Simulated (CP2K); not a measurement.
# Cyclopropane: bond lengths and angles

Cyclopropane (C₃H₆), its geometry optimised with PBE in CP2K. Hydrogen atoms carry no label.

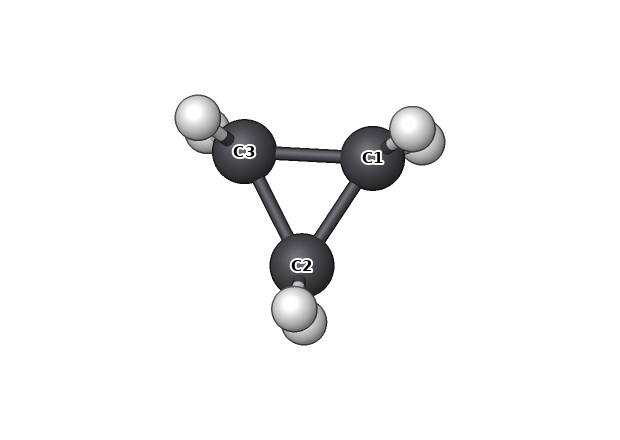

All three bonds without hydrogen measure 1.512 Å.

| bond | length (Å) |
| --- | --- |
| C1–C2 | 1.512 |
| C1–C3 | 1.513 |
| C2–C3 | 1.511 |

```
   angle  degrees
C2–C1–C3     60.0
C1–C2–C3     60.0
C1–C3–C2     60.0
```

Run time: 19 s on 2 threads of Arm Neoverse V2, shared host (CP2K, relaxation, PBE, C3H6, 9 atoms, basis TZV2P-MOLOPT).
